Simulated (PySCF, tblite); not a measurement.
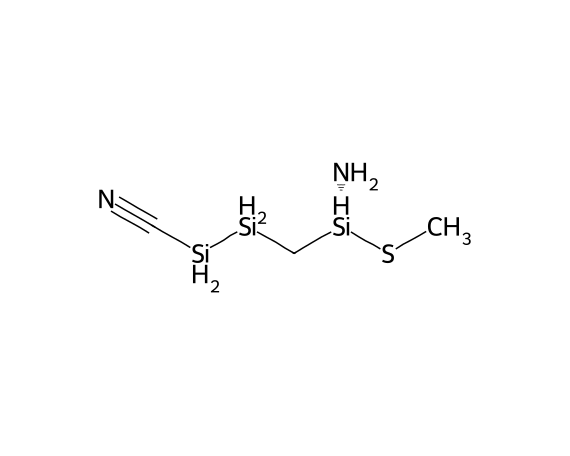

A structural formula.

Give its SMILES.

CS[Si@@H](N)C[SiH2][SiH2]C#N

What is the molecular formula?

C3H12N2SSi3.

An optimisation with GFN2-xTB gave a structure of which point group?

C1.

More results for the same structure follow; atom numbers are the same in all pictures, views and colours differ. The computed structure is the end point of a GFN2-xTB optimisation. A GFN2-xTB frequency run at this geometry shows a minimum.

### Geometry

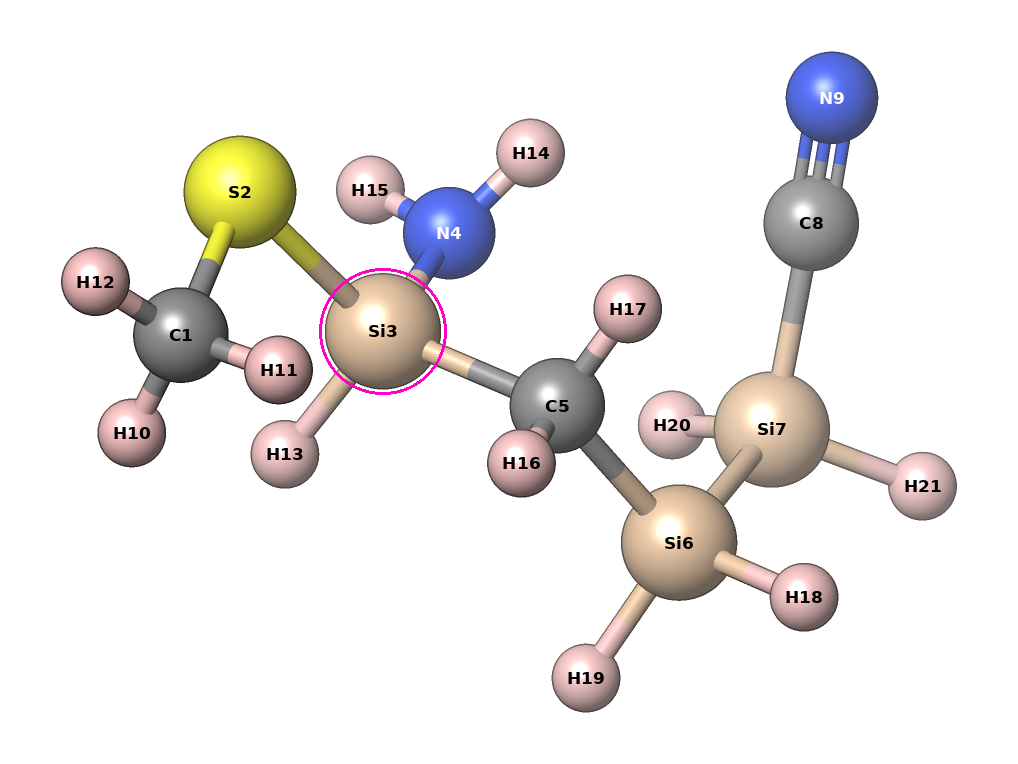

Depth is shown by fading: the farther an atom, the more it takes the colour of the background. Circles mark the stereogenic atoms. A GFN2-xTB frequency run at this geometry shows a minimum.

Give the R/S and E/Z labels.

Si3: R (priorities S2 > N4 > C5 > H13).

### Electronic properties

A GFN2-xTB frequency run at this geometry shows a minimum. Properties computed with PBE0/pcSseg-1, gas phase (PySCF 2.14.0).

Computed properties:

- dipole moment: 3.87 D
- HOMO energy (Kohn–Sham orbital): −6.78 eV
- LUMO energy (Kohn–Sham orbital): −0.75 eV
- HOMO–LUMO gap: 6.03 eV

### NMR shielding

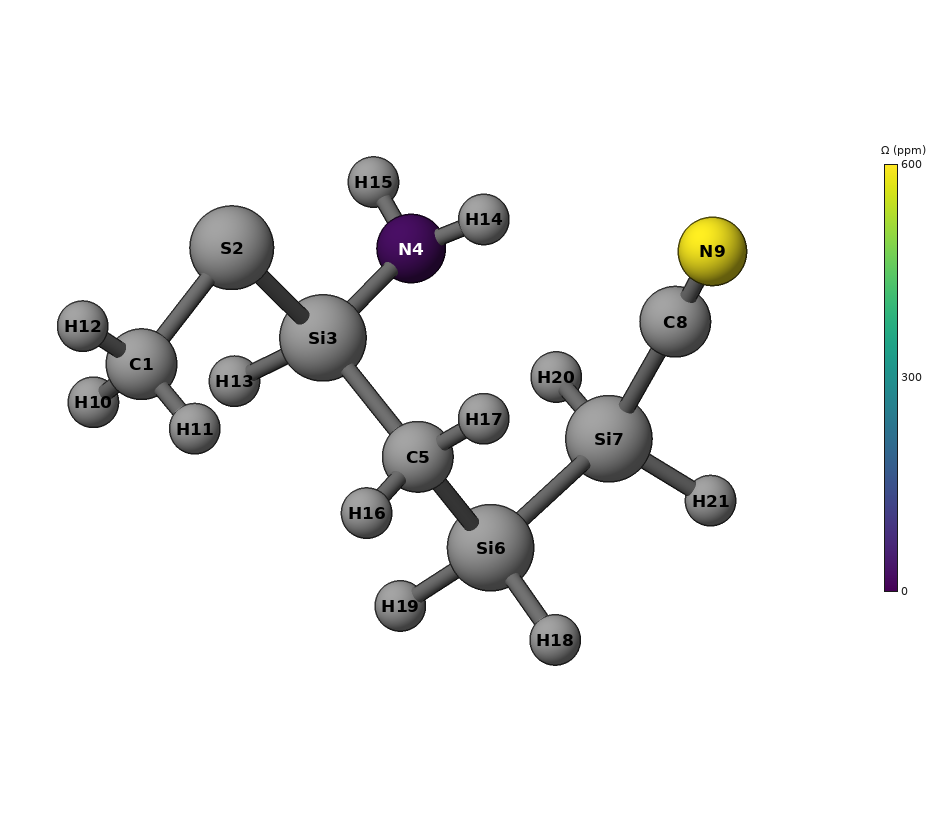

The N atoms are coloured by the span of their shielding tensor. A GFN2-xTB frequency run at this geometry shows a minimum. Level of theory: GIAO PBE0/pcSseg-1 NMR shielding, non-relativistic, gas phase (PySCF 2.14.0). Principal shieldings σ11 ≤ σ22 ≤ σ33, span Ω = σ33 − σ11, skew κ = 3(σiso − σ22)/Ω.

Which N atom has the most anisotropic shielding?

N9, with a span of 592 ppm.

Give the shielding tensors of the N atoms.

| atom | σ11 | σ22 | σ33 | σiso | Ω | κ |
| --- | --- | --- | --- | --- | --- | --- |
| N4 | 222.9 | 235.2 | 246.1 | 234.8 | 23.2 | −0.06 |
| N9 | −298.8 | −286.4 | 293.4 | −97.3 | 592.2 | 0.96 |

Shieldings and span in ppm.

### Bond orders

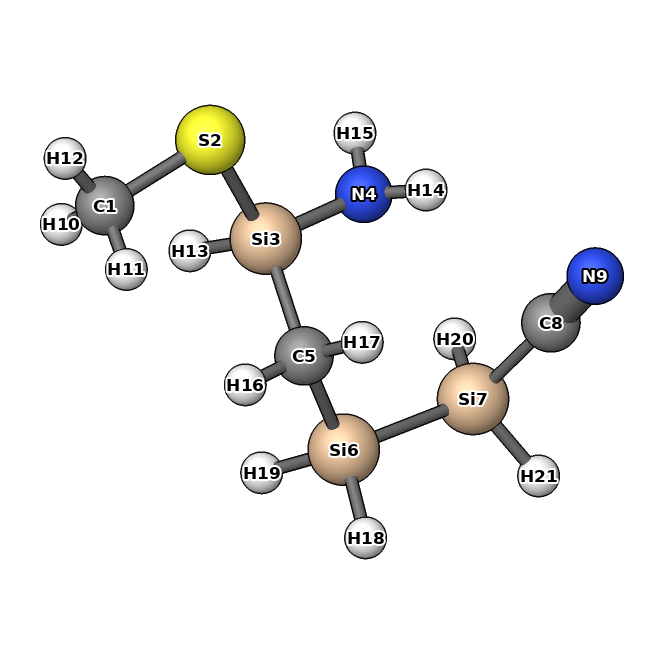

The thickness of each stick grows with its Mayer bond order. A GFN2-xTB frequency run at this geometry shows a minimum. Method: PBE0/pcSseg-1 (PySCF 2.14.0).

List the Mayer bond orders of C1–S2, S2–Si3, Si3–N4, Si3–C5, C5–Si6, Si6–Si7, Si7–C8, C8–N9 (bonds between heavy atoms, one of each equivalent set).

```json
{"bond": "C1–S2", "Mayer order": "0.99", "length (Å)": "1.820"}
{"bond": "S2–Si3", "Mayer order": "0.95", "length (Å)": "2.165"}
{"bond": "Si3–N4", "Mayer order": "1.06", "length (Å)": "1.721"}
{"bond": "Si3–C5", "Mayer order": "0.89", "length (Å)": "1.895"}
{"bond": "C5–Si6", "Mayer order": "0.93", "length (Å)": "1.902"}
{"bond": "Si6–Si7", "Mayer order": "0.90", "length (Å)": "2.313"}
{"bond": "Si7–C8", "Mayer order": "0.81", "length (Å)": "1.869"}
{"bond": "C8–N9", "Mayer order": "2.90", "length (Å)": "1.147"}
```

### Quadrupole coupling

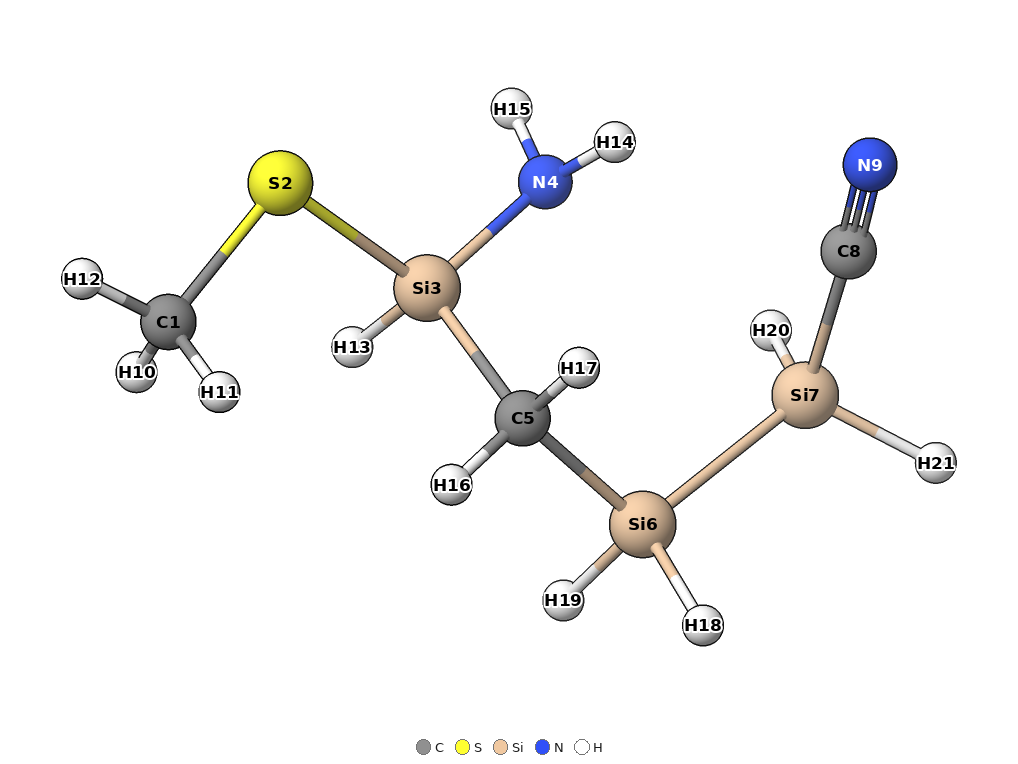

A GFN2-xTB frequency run at this geometry shows a minimum. Electric field gradients from the ground-state density, PBE0/pcSseg-1 (PySCF 2.14.0), non-relativistic apart from any core potentials.

Give the largest field-gradient component, the quadrupole coupling constant and the asymmetry for 33S at S2 (Q = −67.81 mb), 14N at N4 (Q = 20.44 mb), 14N at N9 (Q = 20.44 mb).

```tsv
atom	V_zz (a.u.)	e²qQ/h (MHz)	η
S2	−2.259	36.0	0.93
N4	−0.796	−3.82	0.33
N9	−1.124	−5.40	0.01
```

The geometry is semi-empirical. Around Si such bond lengths and angles can be off by a tenth of an ångström or more and by several degrees, and values that hang on the shape move with them.

Wall time with 21 atoms in the input: PBE0/pcSseg-1 NMR shielding in PySCF, 96 s, on one thread of Arm Neoverse V1. Time covers all that its run computed. The hosts were shared with other jobs, which can slow a run.
